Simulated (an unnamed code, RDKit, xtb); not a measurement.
**C4H7BrF2: which of the isomers drawn lies lowest?**

Which of a sample of isomers of C4H7BrF2 is the most stable in the gas at 298.15 K, and what are its properties? The sample is small against all isomers, and the most stable one of this formula need not be in it.

The funnel: GFN2-xTB relaxations, single points with a density functional, relaxations at r2SCAN-D4/def2-SVP, harmonic vibrations (at GFN2-xTB), and a last energy at a higher level. All values are calculated.

## Step 1: Possible bonding patterns

Isomers were taken from a list of plausible structures; this is a sample, not all of them. That gives 9 candidates.

| label | SMILES | spin |
| --- | --- | --- |
| c065 | CC(F)(F)CCBr | singlet |
| c085 | CC[C@](F)(Br)CF | singlet |
| c356 | C[C@@H](F)[C@H](F)CBr | singlet |
| c375 | CCC(F)(F)CBr | singlet |
| c479 | C[C@@H](CF)[C@H](F)Br | singlet |
| c678 | C[C@](F)(Br)CCF | singlet |
| c727 | C[C@@H](F)[C@@H](F)CBr | singlet |
| c808 | CC[C@H](Br)C(F)F | singlet |
| c934 | CCCC(F)(F)Br | singlet |

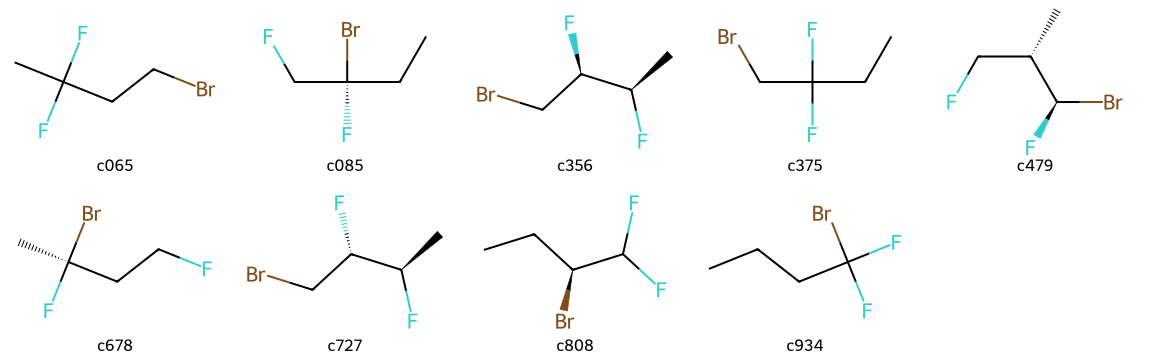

Structural formulas of the candidates.

Candidates are built by distance geometry, with a force field where one applies, in up to four conformers (letters a to d).

## Step 2: Search with GFN2-xTB

All 36 starts are relaxed the same way. One of them, c375b (taken from a list of plausible isomers, embedded by distance geometry and MMFF94), in full:

File start.xyz:

```xyz
14
c375b
C      2.015094    -0.426107     1.781012
C      0.538121    -0.396501     1.926073
C     -0.214846     0.462276     0.968896
C      0.019947     0.234435    -0.525402
Br    -0.515337    -1.528062    -1.065815
F     -1.569893     0.460878     1.244015
F      0.172795     1.760849     1.209747
H      2.522196    -1.004531     2.557487
H      2.354228    -0.869161     0.803046
H      2.457606     0.567155     1.819003
H      0.293395    -0.081146     2.995877
H      0.140273    -1.438822     1.906664
H      1.084370     0.390106    -0.841504
H     -0.589818     0.896183    -1.124710
```

The run is started by

```console
$ xtb start.xyz --gfn 2 --opt
```

Log, cut to the lines that bear on the results:

```text
* xtb version 6.7.1
[...]
          :  # basis functions                  41          :
[...]
          :  # electrons                        44          :
[...]
          :  Hamiltonian                  GFN2-xTB          :
[...]
          :  net charge                          0          :
          :  unpaired electrons                  0          :
[...]
   *** convergence criteria satisfied after 13 iterations ***
[...]
   *** GEOMETRY OPTIMIZATION CONVERGED AFTER 12 ITERATIONS ***
[...]
   *** convergence criteria satisfied after 3 iterations ***
[...]
         ::                     SUMMARY                     ::
         :::::::::::::::::::::::::::::::::::::::::::::::::::::
         :: total energy             -25.693087875835 Eh    ::
         :: gradient norm              0.000451739484 Eh/a0 ::
         :: HOMO-LUMO gap              5.122176282603 eV    ::
         ::.................................................::
         :: SCC energy               -25.875815266711 Eh    ::
         :: -> isotropic ES            0.034517776403 Eh    ::
         :: -> anisotropic ES          0.000665821729 Eh    ::
         :: -> anisotropic XC         -0.008440682481 Eh    ::
         :: -> dispersion             -0.009389244658 Eh    ::
         :: repulsion energy           0.182727390876 Eh    ::
         :: add. restraining           0.000000000000 Eh    ::
         :: total charge              -0.000000000000 e     ::
         :::::::::::::::::::::::::::::::::::::::::::::::::::::
[...]
        22        2.0000           -0.4289742             -11.6730 (HOMO)
        23                         -0.2407377              -6.5508 (LUMO)
[...]
     #   Z          covCN         q      C6AA      α(0)
     1   6          3.752    -0.110    22.666     6.789
     2   6          3.803    -0.071    21.848     6.654
     3   6          3.576     0.330    16.307     5.868
     4   6          3.745     0.005    20.562     6.468
     5  35          0.976    -0.145   189.018    22.167
     6   9          0.789    -0.232    11.570     4.018
     7   9          0.789    -0.240    11.657     4.033
     8   1          0.925     0.057     2.238     2.339
     9   1          0.925     0.051     2.310     2.377
    10   1          0.925     0.051     2.302     2.373
    11   1          0.924     0.069     2.099     2.266
    12   1          0.924     0.071     2.070     2.250
    13   1          0.926     0.080     1.976     2.198
    14   1          0.926     0.084     1.943     2.180
[...]
     #   Z sym  total        # sym  WBO       # sym  WBO       # sym  WBO
 ---------------------------------------------------------------------------
     1   6      3.991 --     2      1.018    10      0.986     9      0.985
                             8      0.985
     2   6      3.985 --     1      1.018     3      0.975    11      0.970
                            12      0.968
     3   6      3.843 --     4      0.978     2      0.975     6      0.935
                             7      0.922
     4   6      3.961 --     5      0.981     3      0.978    14      0.973
                            13      0.972
     5  35      1.033 --     4      0.981
     6   9      1.039 --     3      0.935
     7   9      1.031 --     3      0.922
     8   1      0.997 --     1      0.985
     9   1      0.997 --     1      0.985
[...]
molecular dipole:
                 x           y           z       tot (Debye)
 q only:        0.856      -0.255       0.026
   full:        0.863       0.446       0.140       2.493
molecular quadrupole (traceless):
[...]
          | TOTAL ENERGY              -25.693087875835 Eh   |
          | GRADIENT NORM               0.000451739484 Eh/α |
          | HOMO-LUMO GAP               5.122176282603 eV   |
           -------------------------------------------------
[...]
```

## Step 3: Distinct minima at GFN2-xTB

36 of the 36 relaxations converged. 36 distinct structures remain, the lowest 22 here:

| label | start | SMILES after | spin | energy (kcal/mol) |
| --- | --- | --- | --- | --- |
| c065c | drawn | CC(F)(F)CCBr | singlet | 0.0 |
| c065a | drawn | CC(F)(F)CCBr | singlet | 0.4 |
| c065b | drawn | CC(F)(F)CCBr | singlet | 2.1 |
| c065d | drawn | CC(F)(F)CCBr | singlet | 2.1 |
| c375b | drawn | CCC(F)(F)CBr | singlet | 2.3 |
| c934b | drawn | CCCC(F)(F)Br | singlet | 3.8 |
| c934a | drawn | CCCC(F)(F)Br | singlet | 4.1 |
| c678a | drawn | C[C@](F)(Br)CCF | singlet | 4.1 |
| c375d | drawn | CCC(F)(F)CBr | singlet | 4.4 |
| c934d | drawn | CCCC(F)(F)Br | singlet | 4.5 |
| c808a | drawn | CC[C@H](Br)C(F)F | singlet | 4.5 |
| c934c | drawn | CCCC(F)(F)Br | singlet | 5.0 |
| c808c | drawn | CC[C@H](Br)C(F)F | singlet | 5.1 |
| c808b | drawn | CC[C@H](Br)C(F)F | singlet | 5.4 |
| c375c | drawn | CCC(F)(F)CBr | singlet | 5.5 |
| c678b | drawn | C[C@](F)(Br)CCF | singlet | 5.5 |
| c375a | drawn | CCC(F)(F)CBr | singlet | 5.7 |
| c678d | drawn | C[C@](F)(Br)CCF | singlet | 6.4 |
| c479a | drawn | C[C@@H](CF)[C@H](F)Br | singlet | 6.8 |
| c727a | drawn | C[C@@H](F)[C@@H](F)CBr | singlet | 6.8 |
| c356a | drawn | C[C@@H](F)[C@H](F)CBr | singlet | 6.9 |
| c678c | drawn | C[C@](F)(Br)CCF | singlet | 7.0 |

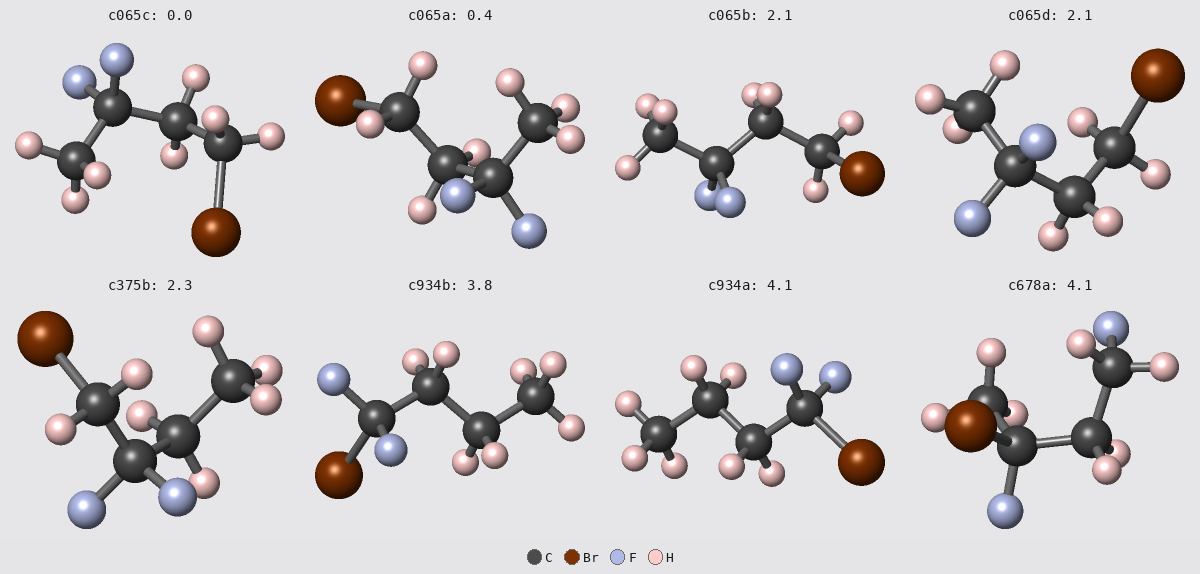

The 8 lowest minima that did not fall apart, with their GFN2-xTB energies in kcal/mol.

## Step 4: Screening with a density functional

A choice of the minima (the low ones first, few conformers of a pattern, up to a cap) and the lowest that fell apart get a single point at r2SCAN-D4/def2-SVP on the tight-binding geometry, and one at HF/STO-3G for comparison. The lowest singlets are also tried as triplets at the same geometry (label ending in t). Within 30 kcal/mol but not screened, among others: c065b, c065d, c934d, c934c, c808b, c375c, c375a, c678d, c678c, c085a and 10 more. The first, c065c:

File input.yaml:

```yaml
crystal:
  periodic: [false, false, false]
  atoms:
    - {symbol: C, position_ang: [1.053923, 0.724478, -2.390154]}
    - {symbol: C, position_ang: [0.328343, -0.048775, -1.308368]}
    - {symbol: C, position_ang: [-0.632957, 0.736542, -0.412569]}
    - {symbol: C, position_ang: [0.039143, 1.817559, 0.415628]}
    - {symbol: Br, position_ang: [0.290080, 3.484246, -0.575719]}
    - {symbol: F, position_ang: [-0.385163, -1.067049, -1.879650]}
    - {symbol: F, position_ang: [1.245011, -0.683304, -0.508948]}
    - {symbol: H, position_ang: [0.342358, 1.284305, -2.990014]}
    - {symbol: H, position_ang: [1.774361, 1.405152, -1.947451]}
    - {symbol: H, position_ang: [1.583492, 0.019020, -3.026675]}
    - {symbol: H, position_ang: [-1.082582, 0.009574, 0.271115]}
    - {symbol: H, position_ang: [-1.427992, 1.149324, -1.036461]}
    - {symbol: H, position_ang: [-0.578750, 2.083599, 1.271591]}
    - {symbol: H, position_ang: [1.024488, 1.504682, 0.758436]}
basis:
  gaussian:
    orbitals: def2-SVP
hamiltonian:
  xc: {name: r2SCAN}
  dispersion: d4
scf:
  lower_state_search: off
```

The run is started by

```console
$ dft run input.yaml --threads 4 --pin off --max-ram 7830MiB --events-out events.jsonl --progress --plain --runs-dir runs
```

Log, cut to the lines that bear on the results:

```text
Warning: RAYON_NUM_THREADS=4 ignored (pool sized by the plan → 4); use --threads N
Functional definition: r2SCAN
  name "r2SCAN"
[...]
1679 factors; their error is unknown
[...]
mean field -79721.94397215 eV, -2929.7274035022 hartree, gradient 3.0e-6 eV, S^2 0.000000; 0 other end points of the search recorded, 0 dependent functions left out
reference -79721.94398101 eV, -2929.7274038277 hartree; 42, 42 occupied and 109, 109 virtual orbitals, 1679 factors
Total energy: -79722.02894513 eV, -2929.7305262015 hartree
Checks for a lower state left out: stability, starts, cluster_reference, orbital_swaps, neighbouring_geometries, increment
```

Run time: 1.8 s. Hardware: 4 threads of Arm Neoverse V2, shared host; peak memory 0.22 GiB.

Relative energies in kcal/mol, each column from its lowest structure that stays in one piece:

| label | SMILES | spin | GFN2-xTB | HF/STO-3G | r2SCAN-D4/def2-SVP |
| --- | --- | --- | --- | --- | --- |
| c065c | CC(F)(F)CCBr | singlet | 0.0 | 4.2 | 0.0 |
| c065a | CC(F)(F)CCBr | singlet | 0.4 | 2.8 | 0.1 |
| c375b | CCC(F)(F)CBr | singlet | 2.3 | 4.0 | 1.8 |
| c934a | CCCC(F)(F)Br | singlet | 4.1 | 0.0 | 3.6 |
| c934b | CCCC(F)(F)Br | singlet | 3.8 | 0.2 | 3.7 |
| c375d | CCC(F)(F)CBr | singlet | 4.4 | 5.3 | 4.3 |
| c808a | CC[C@H](Br)C(F)F | singlet | 4.5 | 8.0 | 5.6 |
| c808c | CC[C@H](Br)C(F)F | singlet | 5.1 | 8.8 | 6.3 |
| c678a | C[C@](F)(Br)CCF | singlet | 4.1 | 11.7 | 9.7 |
| c085b | CC[C@](F)(Br)CF | singlet | 7.2 | 12.9 | 11.8 |
| c356a | C[C@@H](F)[C@H](F)CBr | singlet | 6.9 | 12.5 | 11.9 |
| c727c | C[C@@H](F)[C@@H](F)CBr | singlet | 7.1 | 13.0 | 11.9 |
| c678b | C[C@](F)(Br)CCF | singlet | 5.5 | 12.6 | 12.1 |
| c727a | C[C@@H](F)[C@@H](F)CBr | singlet | 6.8 | 12.8 | 12.6 |
| c479a | C[C@@H](CF)[C@H](F)Br | singlet | 6.8 | 12.7 | 14.3 |
| c479b | C[C@@H](CF)[C@H](F)Br | singlet | 7.1 | 13.1 | 15.2 |
| c065ct | CC(F)(F)CCBr | triplet | – | – | 131.5 |
| c375bt | CCC(F)(F)CBr | triplet | – | – | 135.5 |

## Step 5: Third filter: density-functional geometries

6 candidates are relaxed at r2SCAN-D4/def2-SVP (chosen among the lowest in one piece, one conformer a pattern). The first, c065c:

input.yaml, as its differences from that of step 4:

```diff
@@ -18,8 +18,5 @@
 basis:
-  gaussian:
-    orbitals: def2-SVP
-hamiltonian:
-  xc: {name: r2SCAN}
-  dispersion: d4
-scf:
-  lower_state_search: off
+  gaussian: {orbitals: def2-SVP}
+hamiltonian: {xc: {name: r2SCAN}, dispersion: d4}
+scf: {lower_state_search: "off"}
+relax: {f_tol: 0.006}
```

The run is started by

```console
$ dft run input.yaml --threads 4 --pin off --max-ram 7830MiB --events-out events.jsonl --progress --plain --runs-dir runs
```

Log, cut to the lines that bear on the results:

```text
Warning: RAYON_NUM_THREADS=4 ignored (pool sized by the plan → 4); use --threads N
[...]
Functional definition: r2SCAN
  name "r2SCAN"
[...]
1679 factors; their error is unknown
[...]
mean field -79721.94397071 eV, -2929.7274034490 hartree, gradient 5.5e-6 eV, S^2 0.000000; 0 other end points of the search recorded, 0 dependent functions left out
[...]
reference -79721.94397956 eV, -2929.7274037745 hartree; 42, 42 occupied and 109, 109 virtual orbitals, 1679 factors
relax step   1: F+E_penalty+E_count = -79722.02893483 eV  Δ(F+E_penalty+E_count) = +0.000e0 eV  max|allowed force component| = 6.751e-1 eV/Å  Δτ_max = 0.0000 Å  (19 SCF iters, accepted)
[...]
relax step   3: F+E_penalty+E_count = -79722.06827301 eV  Δ(F+E_penalty+E_count) = -5.726e-3 eV  max|allowed force component| = 1.133e-1 eV/Å  Δτ_max = 0.0354 Å  (21 SCF iters, accepted)
[...]
Atom 5 at    -0.360987    -1.077369    -1.823658 Å, force     0.000146    -0.000557    -0.000196 eV/Å
Atom 6 at     1.319338    -0.563452    -0.502933 Å, force    -0.000393    -0.000518    -0.000560 eV/Å
Atom 7 at     0.278185     1.138562    -3.128326 Å, force     0.000710     0.000129     0.000718 eV/Å
Atom 8 at     1.687288     1.486217    -2.087501 Å, force     0.000375     0.000052    -0.000448 eV/Å
Atom 9 at     1.618249    -0.047705    -3.017891 Å, force    -0.000642     0.000650     0.000849 eV/Å
Atom 10 at    -1.075913     0.004192     0.218698 Å, force     0.000807     0.000175    -0.000277 eV/Å
Atom 11 at    -1.411120     1.196512    -1.049915 Å, force     0.000072    -0.000800    -0.000586 eV/Å
Atom 12 at    -0.674401     2.092960     1.276120 Å, force     0.000020    -0.000716    -0.000062 eV/Å
Atom 13 at     0.953536     1.443144     0.917042 Å, force    -0.001621     0.000248    -0.000788 eV/Å
Dipole moment:    -0.162615     0.083398     0.083620 e Å
Checks for a lower state left out: stability, starts, cluster_reference, orbital_swaps, neighbouring_geometries, increment
```

It took 21 s on 4 threads of Arm Neoverse V2, shared host; peak memory 0.23 GiB.

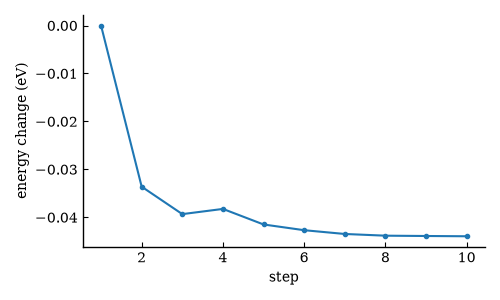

Energy along the run, all evaluated steps.

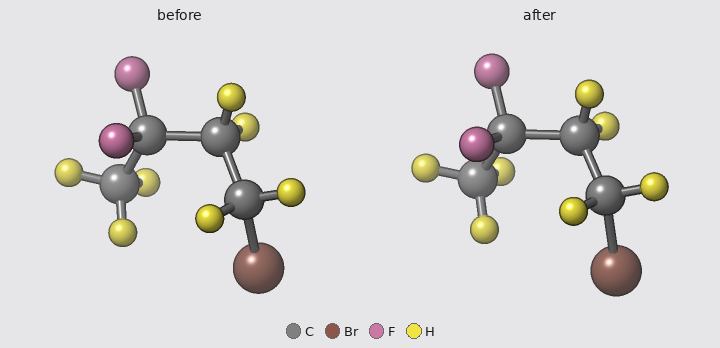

Before and after, at one scale.

After the run. Bond lengths: C1–C2 1.505 Å, C2–C3 1.523 Å, C3–C4 1.514 Å, C4–Br5 1.967 Å, C2–F6 1.374 Å, C2–F7 1.378 Å, C1–H8 1.099 Å, C1–H9 1.097 Å, C1–H10 1.099 Å, C3–H11 1.105 Å, C3–H12 1.101 Å, C4–H13 1.097 Å, C4–H14 1.098 Å. Some angles: C1–C2–C3 118.8°, C1–C2–F6 108.4°, C1–C2–F7 108.7°, C3–C2–F6 106.5°, C3–C2–F7 107.6°, F6–C2–F7 106.0°, C2–C3–C4 116.1°, C3–C4–Br5 114.2°, C2–C1–H8 110.3°, C2–C1–H9 110.7°.

## Step 6: After refinement

| label | spin | r2SCAN-D4/def2-SVP (kcal/mol) | r2SCAN-D4/def2-SVP, relaxed (kcal/mol) | time |
| --- | --- | --- | --- | --- |
| c065c | singlet | 0.0 | 0.0 | 21 s |
| c375b | singlet | 1.8 | 1.7 | 17 s |
| c934a | singlet | 3.6 | 3.8 | 9.9 s |
| c808a | singlet | 5.6 | 5.6 | 17 s |
| c678a | singlet | 9.7 | 9.6 | 17 s |
| c085b | singlet | 11.8 | 11.6 | 13 s |

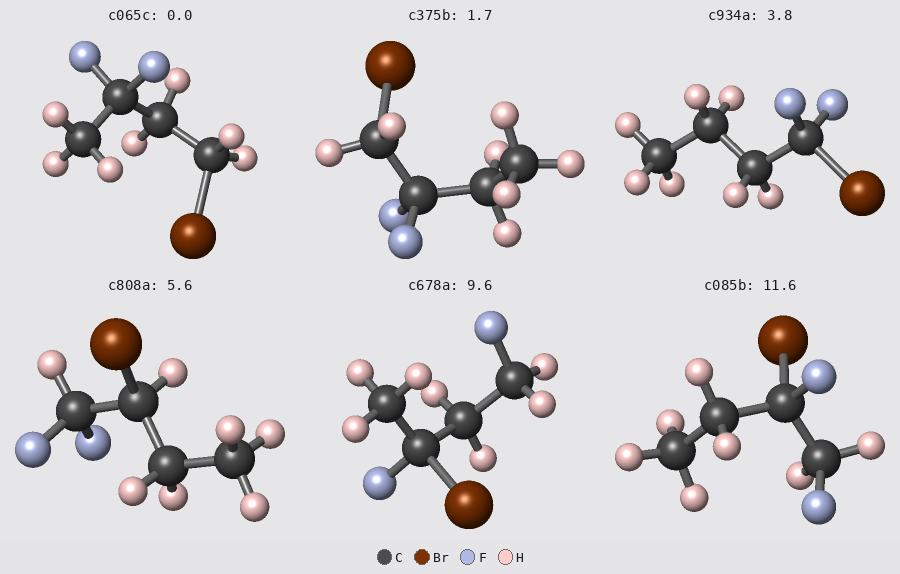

The relaxed structures, with energies at r2SCAN-D4/def2-SVP in kcal/mol.

## Step 7: Vibrations and thermal terms

The lowest few in one piece go on as finalists (c085b drops out). In this search the thermal terms come from GFN2-xTB at its own nearest minimum. The first, c065c:

File start.xyz:

```xyz
14
c065c
C      1.027212     0.692466    -2.459726
C      0.351333    -0.017092    -1.316867
C     -0.608723     0.765371    -0.431167
C      0.016490     1.806184     0.473924
Br     0.453267     3.499362    -0.427039
F     -0.360987    -1.077369    -1.823658
F      1.319338    -0.563452    -0.502933
H      0.278185     1.138562    -3.128326
H      1.687288     1.486217    -2.087501
H      1.618249    -0.047705    -3.017891
H     -1.075913     0.004192     0.218698
H     -1.411120     1.196512    -1.049915
H     -0.674401     2.092960     1.276120
H      0.953536     1.443144     0.917042
```

The run is started by

```console
$ xtb start.xyz --gfn 2 --ohess tight
```

Log, cut to the lines that bear on the results:

```text
* xtb version 6.7.1
[...]
          :  # basis functions                  41          :
[...]
          :  # electrons                        44          :
[...]
          :  Hamiltonian                  GFN2-xTB          :
[...]
          :  net charge                          0          :
          :  unpaired electrons                  0          :
[...]
   *** convergence criteria satisfied after 12 iterations ***
[...]
   *** GEOMETRY OPTIMIZATION CONVERGED AFTER 13 ITERATIONS ***
[...]
   *** convergence criteria satisfied after 3 iterations ***
[...]
         ::                     SUMMARY                     ::
         :::::::::::::::::::::::::::::::::::::::::::::::::::::
         :: total energy             -25.696840285718 Eh    ::
         :: gradient norm              0.000203285373 Eh/a0 ::
         :: HOMO-LUMO gap              5.069979446351 eV    ::
         ::.................................................::
         :: SCC energy               -25.879280395410 Eh    ::
         :: -> isotropic ES            0.035881048456 Eh    ::
         :: -> anisotropic ES          0.000724996348 Eh    ::
         :: -> anisotropic XC         -0.007147539490 Eh    ::
         :: -> dispersion             -0.009213991498 Eh    ::
         :: repulsion energy           0.182440109691 Eh    ::
         :: add. restraining           0.000000000000 Eh    ::
         :: total charge               0.000000000000 e     ::
         :::::::::::::::::::::::::::::::::::::::::::::::::::::
[...]
        22        2.0000           -0.4209808             -11.4555 (HOMO)
        23                         -0.2346623              -6.3855 (LUMO)
[...]
molecular dipole:
                 x           y           z       tot (Debye)
 q only:       -0.240       0.386       0.129
   full:       -0.374      -0.092       0.526       1.658
molecular quadrupole (traceless):
[...]
          | TOTAL ENERGY              -25.696840285724 Eh   |
          | TOTAL ENTHALPY            -25.583593942551 Eh   |
          | TOTAL FREE ENERGY         -25.626797316553 Eh   |
          | GRADIENT NORM               0.000203449161 Eh/α |
[...]
```

## Step 8: Thermal terms of the finalists

As xtb prints them, at 298.15 K, with its own treatment of low modes:

| label | SMILES | spin | lowest mode (cm⁻¹) | zero-point (kcal/mol) | G − E (kcal/mol) |
| --- | --- | --- | --- | --- | --- |
| c065c | CC(F)(F)CCBr | singlet | 45 | 65.3 | 44.0 |
| c375b | CCC(F)(F)CBr | singlet | 62 | 65.5 | 44.1 |
| c934a | CCCC(F)(F)Br | singlet | 77 | 65.6 | 43.9 |
| c808a | CC[C@H](Br)C(F)F | singlet | 60 | 65.8 | 44.1 |
| c678a | C[C@](F)(Br)CCF | singlet | 57 | 65.3 | 43.9 |

(Part 1 of 2 ends here.)
